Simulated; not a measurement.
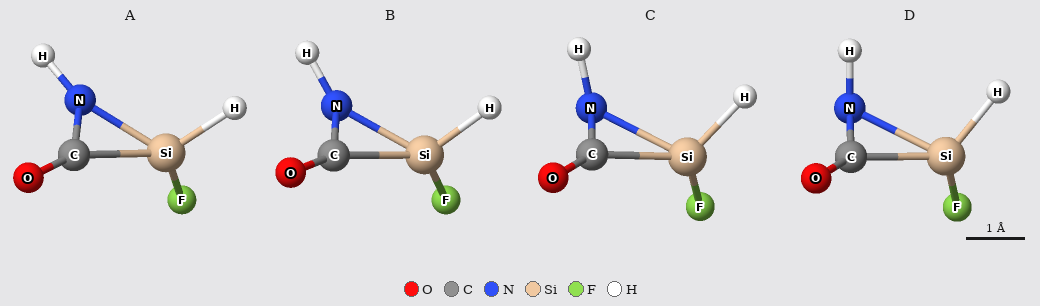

4 geometries from one relaxation of CH$_{2}$FNOSi, in shuffled order. The picture is a ball-and-stick view, seen at a tilt.

The run prepares the start of a later molecular dynamics calculation, from a guessed geometry.

Computed with an electronic-structure code, RKS PBE0-D4/STO-3G. (no spin polarisation; force threshold 0.02 eV/Å; at most 40 steps)

### Order the frames from highest to lowest energy.

D, C, B, A. They are steps 0, 1, 5, 11, at +1.218 eV, +0.505 eV, +0.065 eV relative to the last. The atom that moves furthest after the best rigid fit is an H atom (0.57 Å). By element the largest moves are H 0.57 Å, N 0.33 Å, C 0.23 Å, F 0.20 Å, Si 0.15 Å, O 0.14 Å. Among the contacts that change: N–Si 1.910 → 1.750 Å, C–Si 1.768 → 1.880 Å, C–N 1.338 → 1.393 Å, F–Si 1.660 → 1.633 Å. Bond angles that change, for instance: Si–N–H 111.2° → 156.7°, O–C–Si 138.4° → 156.6°, C–N–H 112.6° → 130.5°. The energy falls by 1.218 eV in 9 accepted moves (11 points after the start). The largest force component goes from 6.2 to 0.015 eV/Å. The line search rejected the trial steps at points 4, 8 of the run, counted from 0.

Limits of the set-up: STO-3G is a minimal basis, so the numbers are rough.

Time and hardware: the PBE0-D4/STO-3G relaxation behind this (7 atoms in its input) took 37 s of wall time on one thread of Intel Xeon Platinum 8259CL (Skylake/Cascade Lake), with a peak memory of 0.21 GiB. The command was `dft run input.yaml --threads 1 --pin off --max-ram 2048MiB --backend cpu --events-out ev --progress --plain --runs-dir out`. The host was shared, and the program was a development build.
